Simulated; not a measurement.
# Na on the Ru(0001) surface

Na atoms on one face of a Ru(0001) slab of four planes, one for every four atoms of the outermost plane. The atoms were relaxed with PBE. Deeper planes are drawn paler.

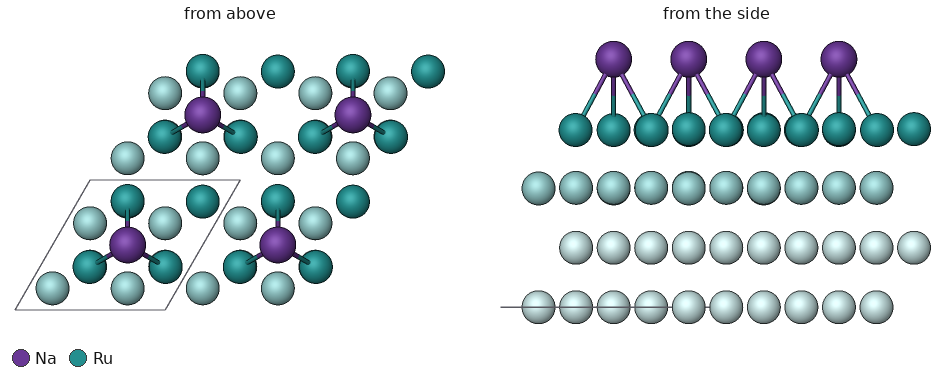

Each Na sits in a hollow between three atoms, 2.54 Å above the outermost plane of Ru, with Na–Ru distances of 3.00 Å. No atom of the second plane lies below it, which makes it the fcc hollow. Whether another site would be lower in energy isn't told by this run.

Measured cost: 1.8 min on 4 threads of Arm Neoverse V1, shared host (relaxation of atoms and DOS, PBE, NaRu16, 17 atoms, k-mesh 6×6×1, cutoff 420 eV).
